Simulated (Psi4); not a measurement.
PO₂: energy and gradient calculation

The run: energy and gradient calculation of PO₂ (phosphorus dioxide), multiplicity 2. Method and program: FT97/pcseg-3, UKS, sfX2C (Psi4 1.11).

The run did not end well. The geometry comes from this level: GFN2-xTB.

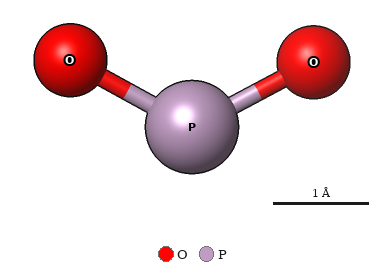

Figure 1. The input geometry (ball-and-stick view, seen on its broad side).

Input file (job.in)
```
memory 1600 mb

molecule {
  0 2
  O
  P 1 1.463801
  O 2 1.464077 1 123.39747
  symmetry c1
}

set {
  basis pcseg-3
  reference uks
  damping_percentage 60
  maxiter 50
  relativistic x2c
}

gradient('ft97')
print_variables()
```

Command:
```bash
psi4 -i job.in -o job.out -n 1
```

The program's output
```
Psi4 1.11 release

Relativistic analytic gradients are not implemented yet, re-routing to finite differences.

         ----------------------------------------------------------
                                   FINDIF
         ----------------------------------------------------------

  Using finite-differences of energies to determine gradients.
    Generating geometries for use with 3-point formula.
    Displacement size will be 5.00e-03.
    Number of atoms is 3.
    Number of symmetric SALCs is 3.
    Translations projected? 1. Rotations projected? 1.
    Number of geometries (including reference) is 7.
 7 displacements needed ...

  //>>>>>>>>>>>>>>>>>>>>>>>>>>>>>>>>>>>//
  //    FiniteDifference Computations  //
  //<<<<<<<<<<<<<<<<<<<<<<<<<<<<<<<<<<<//
```

Outcome

- outcome: not converged
- hardware: 1 thread of Intel Xeon @ 2.90GHz (Ice Lake), 192 GiB of memory available, shared host
- wall time: 8.7 s
- peak memory: 0.63 GiB

Diagnosis

Settings chosen away from the usual ones: damping_percentage set to 60. The run did not converge: “Exception: ADIIS minimization failed. File a bug, and include your entire input” Its last values are not results.
